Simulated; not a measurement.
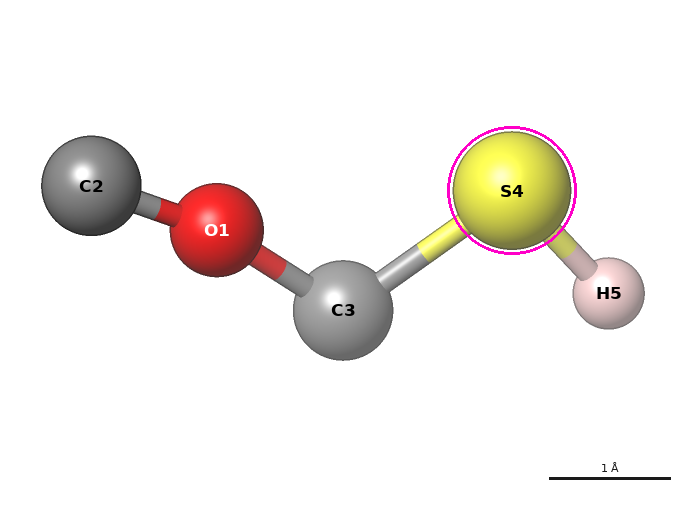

Orthographic view. Distant atoms are faded towards the background colour. Charge 0, doublet. The computed structure is the end point of a PBE0-D4/def2-TZVP optimisation. No frequency run is at hand to confirm it as a minimum.

### Name the neighbours of the circled atom.

The circled atom is S4; it is bonded to C3, H5.

### Which two atoms are farthest apart in space?

C2 and H5, 4.60 Å.

### What is the shortest path along bonds from the circled atom to C2?

S4–C3–O1–C2, 3 bonds; through space the two are 3.57 Å apart.

Cost: the PBE0-D4/def2-TZVP run behind this (5 atoms in its input) took 27 s of wall time on 2 threads of Intel Xeon Platinum 8259CL. The host was shared, so the time is rough. The program was a development build.
